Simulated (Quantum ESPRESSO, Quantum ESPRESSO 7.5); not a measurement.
## Bi2Se3 quintuple layer, 1 layer against a metal electrode, stepped through the charge of the slab

Wanted: a table for Bi2Se3 quintuple layer, 1 layer against a metal electrode against the charge of the slab, and what can be fitted to it.

Main program and level: Quantum ESPRESSO 7.5; plane-wave DFT, PBE, GBRV ultrasoft pseudopotentials (geometry by pw.x at PBE-D3(BJ), GBRV ultrasoft).

**1. The starting structure**

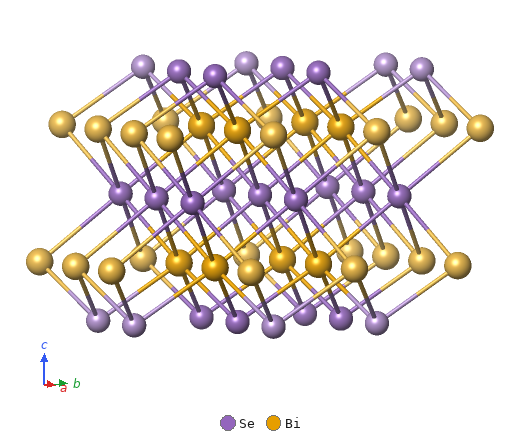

Start, viewed from the side, with the c axis up; selenium purple, bismuth orange. 2×2×1 cells are drawn. Some periodic images of atoms are drawn too.

The cell holds 5 atoms: 3 Se and 2 Bi. Cell: a = 4.190 Å, b = 4.190 Å, c = 23.200 Å, α = 90.0°, β = 90.0°, γ = 120.0°. It derives from Bi2Se3. Vacuum lies along c.

Set-up: The slab is relaxed neutral under PBE-D3(BJ), then held. ESM with bc3: vacuum below and a metal electrode about 6 Å above the top atoms. Fermi-Dirac smearing of 0.004 Ry and a dense mesh. Charges are set per cell from the starting area.

Members 2, 3, 4.5, 6, 7 and 8 took the same steps and show in the table alone.

**2. Relaxing cell and ions of the reference**

What the set-up leaves free in this member is relaxed.

Contents of ref.relax.in:

```
&control
  prefix = 'ref.relax'
  outdir = './out'
  pseudo_dir = './pseudo'
  nstep = 80
  forc_conv_thr = 0.0004
  calculation = 'vc-relax'
  etot_conv_thr = 1e-06
/
&system
  ibrav = 0
  nat = 5
  ntyp = 2
  ecutwfc = 50
  ecutrho = 250
  vdw_corr = 'grimme-d3'
  dftd3_version = 4
  occupations = 'smearing'
  smearing = 'fd'
  degauss = 0.004
/
&electrons
  conv_thr = 1e-09
  mixing_beta = 0.4
  electron_maxstep = 120
  mixing_mode = 'plain'
/
&ions
/
&cell
  cell_dofree = '2Dxy'
  press_conv_thr = 0.3
/
ATOMIC_SPECIES
  Se  78.9710  se_pbe_v1.uspp.F.UPF
  Bi  208.9804  bi_pbe_v1.uspp.F.UPF
CELL_PARAMETERS angstrom
  4.19000000000000 0.00000000000000 0.00000000000000
  -2.09500000000000 3.62864644185680 0.00000000000000
  0.00000000000000 0.00000000000000 23.20000000000000
ATOMIC_POSITIONS crystal
  Se  0.333333333300 0.666666666700 0.344827586207
  Bi  0.666666666700 0.333333333300 0.415948275862
  Se  0.000000000000 0.000000000000 0.500000000000
  Bi  0.333333333300 0.666666666700 0.584051724138
  Se  0.666666666700 0.333333333300 0.655172413793
K_POINTS automatic
  6 6 1 0 0 0
```

Started as:

```
$ OMP_NUM_THREADS=1 mpirun -n 4 pw.x -nk 2 -in ref.relax.in > ref.relax.out
```

Log:

```text
Program PWSCF v.7.5 starts
[citation notice left out]

     Parallel version (MPI & OpenMP), running on       4 processor cores
     Number of MPI processes:                 4
     Threads/MPI process:                     1

     MPI processes distributed on     1 nodes
[...]
Current dimensions of program PWSCF are:
     Max number of different atomic species (ntypx) = 10
     Max number of k-points (npk) =  40000
     Max angular momentum in pseudopotentials (lmaxx) =  4
     Message from routine setup:
     using ibrav=0 with symmetry is DISCOURAGED, use correct ibrav instead

     K-points division:     npool     =       2
     R & G space division:  proc/nbgrp/npool/nimage =       2
     Subspace diagonalization in iterative solution of the eigenvalue problem:
     a serial algorithm will be used

     Parallelization info
     --------------------
     sticks:   dense  smooth     PW     G-vecs:    dense   smooth      PW
     Min         534     429    126                79380    56840    8882
     Max         535     430    127                79409    56847    8889
     Sum        1069     859    253               158789   113687   17771

     Using Slab Decomposition

     bravais-lattice index     =            0
     lattice parameter (alat)  =       7.9180  a.u.
     unit-cell volume          =    2380.3634 (a.u.)^3
     number of atoms/cell      =            5
     number of atomic types    =            2
     number of electrons       =        48.00
     number of Kohn-Sham states=           29
     kinetic-energy cutoff     =      50.0000  Ry
     charge density cutoff     =     250.0000  Ry
     scf convergence threshold =      1.0E-09
     mixing beta               =       0.4000
     number of iterations used =            8  plain     mixing
     energy convergence thresh.=      1.0E-06
     force convergence thresh. =      4.0E-04
     press convergence thresh. =      3.0E-01
     Exchange-correlation= SLA  PW   PBE  PBE
                           (   1   4   3   4   0   0   0)
     nstep                     =           80

     celldm(1)=   7.917952  celldm(2)=   0.000000  celldm(3)=   0.000000
     celldm(4)=   0.000000  celldm(5)=   0.000000  celldm(6)=   0.000000

     crystal axes: (cart. coord. in units of alat)
               a(1) = (   1.000000   0.000000   0.000000 )
               a(2) = (  -0.500000   0.866025   0.000000 )
               a(3) = (   0.000000   0.000000   5.536993 )

     reciprocal axes: (cart. coord. in units 2 pi/alat)
               b(1) = (  1.000000  0.577350 -0.000000 )
               b(2) = (  0.000000  1.154701  0.000000 )
               b(3) = (  0.000000 -0.000000  0.180603 )

     PseudoPot. # 1 for Se read from file:
     ./pseudo/se_pbe_v1.uspp.F.UPF
     Pseudo is Ultrasoft + core correction, Zval =  6.0
     Generated by new atomic code, or converted to UPF format
     Using radial grid of  877 points,  6 beta functions with:
                l(1) =   0
                l(2) =   0
                l(3) =   1
                l(4) =   1
                l(5) =   2
                l(6) =   2
     Q(r) pseudized with  8 coefficients,  rinner =    1.300   1.300   1.300
                                                       1.300   1.300

     PseudoPot. # 2 for Bi read from file:
     ./pseudo/bi_pbe_v1.uspp.F.UPF
     Pseudo is Ultrasoft + core correction, Zval = 15.0
     Generated by new atomic code, or converted to UPF format
     Using radial grid of  899 points,  6 beta functions with:
                l(1) =   0
                l(2) =   0
                l(3) =   1
                l(4) =   1
                l(5) =   2
                l(6) =   2
     Q(r) pseudized with  6 coefficients,  rinner =    1.000   1.000   1.000
                                                       1.000   1.000

     atomic species   valence    mass     pseudopotential
     Se                6.00    78.97100     Se( 1.00)
     Bi               15.00   208.98040     Bi( 1.00)

     12 Sym. Ops., with inversion, found

   Cartesian axes

     site n.     atom                  positions (alat units)
         1        Se     tau(   1) = (  -0.0000000   0.5773503   1.9093079  )
         2        Bi     tau(   2) = (   0.5000000   0.2886751   2.3031026  )
         3        Se     tau(   3) = (   0.0000000   0.0000000   2.7684964  )
         4        Bi     tau(   4) = (  -0.0000000   0.5773503   3.2338902  )
         5        Se     tau(   5) = (   0.5000000   0.2886751   3.6276850  )

     --------------------------------------------
     DFT-D3 Dispersion Correction (3-body terms):
     --------------------------------------------
       Reference C6 values for interpolation:

         atom   Coordination number   C6
         Se         0.000           427.35
         Se         0.990           427.57
         Se         1.981           421.05
         Bi         0.000          1235.06
         Bi         0.982          1188.09
         Bi         1.966          1132.10
         Bi         2.950          1067.76

       Values used:

         atom   Coordination number  R0_AB[au]  C6      C8
         Se         2.701            3.332    421.05  29958.39
         Bi         5.505            3.890   1067.76 147315.96
         Se         4.360            3.332    421.05  29958.36
         Bi         5.505            3.890   1067.76 147315.96
         Se         2.701            3.332    421.05  29958.39

         Molecular C6 ( Ry / a.u.^6 ) =     16090.77

     number of k points=     7  Fermi-Dirac smearing, width (Ry)=  0.0040
                       cart. coord. in units 2pi/alat
        k(    1) = (   0.0000000   0.0000000   0.0000000), wk =   0.0555556
        k(    2) = (   0.0000000   0.1924501   0.0000000), wk =   0.3333333
        k(    3) = (   0.0000000   0.3849002   0.0000000), wk =   0.3333333
        k(    4) = (   0.0000000  -0.5773503   0.0000000), wk =   0.1666667
        k(    5) = (   0.1666667   0.2886751   0.0000000), wk =   0.3333333
        k(    6) = (   0.1666667   0.4811252   0.0000000), wk =   0.6666667
        k(    7) = (   0.3333333   0.5773503   0.0000000), wk =   0.1111111

     Dense  grid:   158789 G-vectors     FFT dimensions: (  40,  40, 225)

     Smooth grid:   113687 G-vectors     FFT dimensions: (  36,  36, 200)

     Estimated max dynamical RAM per process >     200.26 MB

     Estimated total dynamical RAM >     762.30 MB

     Check: negative core charge=   -0.000001

     Initial potential from superposition of free atoms

     starting charge      45.9997, renormalised to      48.0000

[...]
CASE: enthalpy          _new < enthalpy          _old

     new trust radius        =       0.0412903666 bohr
     new conv_thr            =       0.0000000003 Ry

     new unit-cell volume =   2337.20475 a.u.^3 (   346.33801 Ang^3 )
     density =      3.13983 g/cm^3

CELL_PARAMETERS (angstrom)
   4.151841550   0.000000000   0.000000000
  -2.075920775   3.595600255   0.000000000
   0.000000000   0.000000000  23.200000000

ATOMIC_POSITIONS (crystal)
Se               0.3333333333        0.6666666667        0.3469021797
Bi               0.6666666667        0.3333333333        0.4149575386
Se              -0.0000000000        0.0000000000        0.5000000000
Bi               0.3333333333        0.6666666667        0.5850424614
Se               0.6666666667        0.3333333333        0.6530978203

[...]
NEW-OLD atomic charge density approx. for the potential
     New effective cutoffs (rho, wfc):  254.31   50.90

     negative rho (up, down):  8.288E-02 0.000E+00

     total cpu time spent up to now is       91.5 secs

     per-process dynamical memory:    88.9 Mb

[...]
!    total energy              =    -501.60846648 Ry
[...]
Total force =     0.009463     Total SCF correction =     0.000059
[...]
number of bfgs steps    =   3
[...]
new trust radius        =       0.0309721577 bohr
[...]
!    total energy              =    -501.60890563 Ry
[...]
Total force =     0.013651     Total SCF correction =     0.000017
[...]
number of bfgs steps    =   4
[...]
new trust radius        =       0.0210089453 bohr
[...]
!    total energy              =    -501.60918948 Ry
[...]
Total force =     0.013484     Total SCF correction =     0.000048
[...]
number of bfgs steps    =   5
[...]
new trust radius        =       0.0231098398 bohr
[...]
!    total energy              =    -501.60951088 Ry
[...]
Total force =     0.008807     Total SCF correction =     0.000041
[...]
number of bfgs steps    =   6
[...]
new trust radius        =       0.0222710914 bohr
[...]
!    total energy              =    -501.60964515 Ry
[...]
Total force =     0.001664     Total SCF correction =     0.000021
[...]
number of bfgs steps    =   7
[...]
new trust radius        =       0.0027361132 bohr
[...]
!    total energy              =    -501.60965280 Ry
[...]
Total force =     0.000887     Total SCF correction =     0.000006
[...]
number of bfgs steps    =   8
[...]
new trust radius        =       0.0025541989 bohr
[...]
!    total energy              =    -501.60965551 Ry
[...]
Total force =     0.001121     Total SCF correction =     0.000007
[...]
number of bfgs steps    =   9
[...]
new trust radius        =       0.0031100727 bohr
[...]
!    total energy              =    -501.60965927 Ry
[...]
Total force =     0.001389     Total SCF correction =     0.000000
[...]
number of bfgs steps    =  10
[...]
new trust radius        =       0.0034210800 bohr
[...]
!    total energy              =    -501.60966455 Ry
[...]
Total force =     0.001524     Total SCF correction =     0.000007
[...]
number of bfgs steps    =  11
[...]
new trust radius        =       0.0051316200 bohr
[...]
Self-consistent Calculation

     iteration #  1     ecut=    50.00 Ry     beta= 0.40
     Davidson diagonalization with overlap
     ethr =  1.00E-06,  avg # of iterations =  3.4

     Threshold (ethr) on eigenvalues was too large:
     Diagonalizing with lowered threshold

     Davidson diagonalization with overlap
     ethr =  2.12E-08,  avg # of iterations =  5.1

     negative rho (up, down):  8.325E-02 0.000E+00

     total cpu time spent up to now is      339.0 secs

     total energy              =    -501.60966007 Ry
     estimated scf accuracy    <       0.00002369 Ry

[...]
iteration #  9     ecut=    50.00 Ry     beta= 0.40
[...]
negative rho (up, down):  8.326E-02 0.000E+00

[...]
End of self-consistent calculation

          k = 0.0000 0.0000 0.0000 ( 14169 PWs)   bands (ev):

   -23.0027 -23.0027 -23.0013 -23.0013 -22.9916 -22.9892 -22.9793 -22.9793
   -22.9770 -22.9770 -14.1777 -13.6332 -12.5224  -9.6238  -8.4326  -2.2020
    -1.6713  -1.6713  -1.4081  -1.4081  -1.1800  -1.0515  -1.0515  -0.7858
     0.5280   1.7666   1.7666   2.2852   2.7608

          k =-0.0000 0.1957 0.0000 ( 14177 PWs)   bands (ev):

   -23.0059 -23.0038 -22.9958 -22.9944 -22.9880 -22.9854 -22.9833 -22.9806
   -22.9806 -22.9773 -13.9287 -13.4030 -12.3996  -9.6983  -8.7971  -3.2262
    -2.4555  -2.4268  -2.2292  -1.7354  -1.7258  -1.0075  -0.7596  -0.4969
     1.2493   2.0318   2.1156   2.4645   3.1272

          k =-0.0000 0.3914 0.0000 ( 14202 PWs)   bands (ev):

   -23.0147 -23.0110 -22.9931 -22.9886 -22.9856 -22.9829 -22.9786 -22.9771
   -22.9764 -22.9744 -13.2385 -12.8037 -12.1836 -10.1102  -9.6495  -4.5977
    -3.5520  -3.0000  -2.9059  -2.2593  -1.9370  -1.5297  -1.1396  -0.7021
     1.2758   2.3868   2.5373   3.0808   3.7514

          k = 0.0000-0.5870 0.0000 ( 14216 PWs)   bands (ev):

   -23.0199 -23.0153 -22.9964 -22.9916 -22.9859 -22.9812 -22.9725 -22.9722
   -22.9717 -22.9695 -12.4470 -12.3772 -12.3460 -10.6085 -10.1335  -5.0897
    -3.6501  -3.5255  -3.1663  -2.4829  -2.2193  -1.4946  -1.2248  -1.0109
     1.2907   2.4001   2.4074   3.1639   3.9810

          k = 0.1695 0.2935 0.0000 ( 14201 PWs)   bands (ev):

   -23.0083 -23.0056 -22.9909 -22.9907 -22.9882 -22.9881 -22.9816 -22.9803
   -22.9771 -22.9750 -13.4562 -12.9818 -12.2181  -9.9283  -9.4404  -3.9117
    -3.8388  -2.8299  -2.7420  -2.4981  -1.9886  -1.3092  -0.6789  -0.6343
     1.7852   1.9975   2.5309   2.8874   3.8264

          k = 0.1695 0.4892 0.0000 ( 14250 PWs)   bands (ev):

   -23.0124 -23.0087 -22.9926 -22.9902 -22.9886 -22.9849 -22.9792 -22.9775
   -22.9722 -22.9700 -12.6650 -12.3708 -12.1262 -10.4853 -10.2268  -4.7975
    -4.0165  -3.5641  -3.3757  -2.8030  -2.3404  -1.4967  -1.1129  -0.6735
     1.9006   2.0990   2.6593   3.5228   3.9481

[...]
the Fermi energy is     0.0699 ev

!    total energy              =    -501.60967185 Ry
     estimated scf accuracy    <          2.8E-12 Ry
     smearing contrib. (-TS)   =      -0.00000105 Ry
     internal energy E=F+TS    =    -501.60967080 Ry

     The total energy is F=E-TS. E is the sum of the following terms:
     one-electron contribution =   -1771.02038669 Ry
     hartree contribution      =     898.23165814 Ry
     xc contribution           =    -218.30128483 Ry
     ewald contribution        =     589.59442601 Ry
     DFT-D3 Dispersion         =      -0.11408343 Ry

     convergence has been achieved in   9 iterations

     negative rho (up, down):  8.326E-02 0.000E+00

     Forces acting on atoms (cartesian axes, Ry/au):

     atom    1 type  1   force =     0.00000000    0.00000000    0.00096936
     atom    2 type  2   force =    -0.00000000   -0.00000000   -0.00034054
     atom    3 type  1   force =    -0.00000000    0.00000000    0.00000000
     atom    4 type  2   force =     0.00000000   -0.00000000    0.00034054
     atom    5 type  1   force =    -0.00000000   -0.00000000   -0.00096936
```

The job ended after 8.1 min (4 MPI ranks of Arm Neoverse V1, shared host; peak memory 0.93 GiB).

Step by step:

```tsv
step	energy less that of the first step (eV)	largest force (eV/Å)	volume (Å³)
1	0.0000	0.6434	352.73
2	-0.0321	0.4873	351.20
3	-0.0579	0.3178	349.30
4	-0.0783	0.1495	346.34
5	-0.0843	0.2449	344.12
6	-0.0881	0.2339	342.62
7	-0.0925	0.1483	340.98
8	-0.0943	0.0298	340.06
9	-0.0944	0.0125	340.26
10	-0.0945	0.0201	340.44
11	-0.0945	0.0251	340.66
12	-0.0946	0.0270	340.90
13	-0.0947	0.0249	341.20
14	-0.0948	0.0175	341.51
15	-0.0948	0.0052	341.71
16	-0.0948	0.0019	341.66
17	-0.0948	0.0014	341.66
```

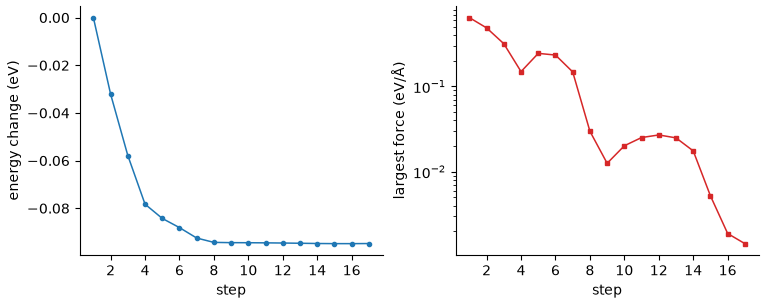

Energy and largest force along the relaxation.

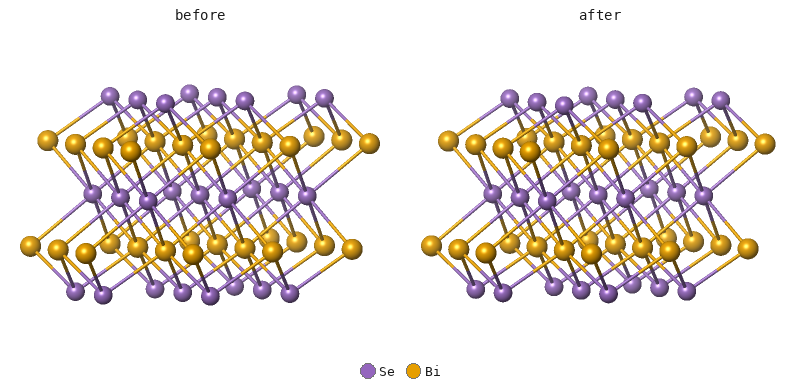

The structure before and after the relaxation, drawn at the same scale.

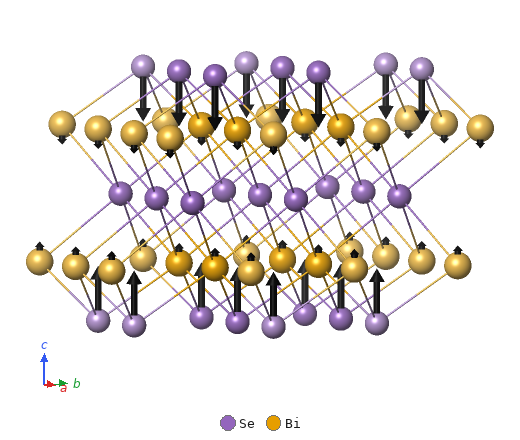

Displacements in the relaxation, exaggerated, measured against the changing cell; the longest in the cell stands for 0.08 Å. 2×2×1 cells are drawn. Some periodic images of atoms are drawn too.

```tsv
cell as run	before	after	change
a (Å)	4.190	4.124	-1.6 %
b (Å)	4.190	4.124	-1.6 %
```

The atoms that moved most (Å, along periodic axes as changes of fractional coordinates times the final cell, across vacuum about the mean position):

```tsv
atom	dx	dy	dz	length
Se1	0.000	0.000	0.083	0.083
Se5	0.000	0.000	-0.083	0.083
Bi4	0.000	0.000	-0.016	0.016
Bi2	0.000	0.000	0.016	0.016
```

Final coordinates:

```xyz
5
Lattice="4.1237 0.0000 0.0000 -2.0619 3.5713 0.0000 0.0000 0.0000 23.2000" Properties=species:S:1:pos:R:3
Se    0.0000    2.3808    8.0831
Bi    2.0619    1.1904    9.6663
Se    0.0000    0.0000   11.6000
Bi    0.0000    2.3808   13.5337
Se    2.0619    1.1904   15.1169
```

 The last row is no step: it is a fresh SCF in the final cell with a new plane-wave basis, +0 meV from the row before.

Numbers from this step:

| Quantity | Value |
| --- | --- |
| free energy | -6824.7474 eV |
| Fermi energy | 0.0533 eV |

(Continued in part 2 of 3.)

[Logs are printed without paths, hosts, clocks, repeated set-up lines and the standing remarks that a program may print on its own settings, such as how far it seeks lower states.]

[Hosts, paths, dates, database ids (printed as entryN), source tags and the programs' standing remarks are cut or masked in the printed files.]

[Maps of the electrostatic potential energy from the unnamed code leave out the sawtooth potential of an applied field or a dipole correction, so their vacuum need not be flat; planar profiles and work functions include it.]
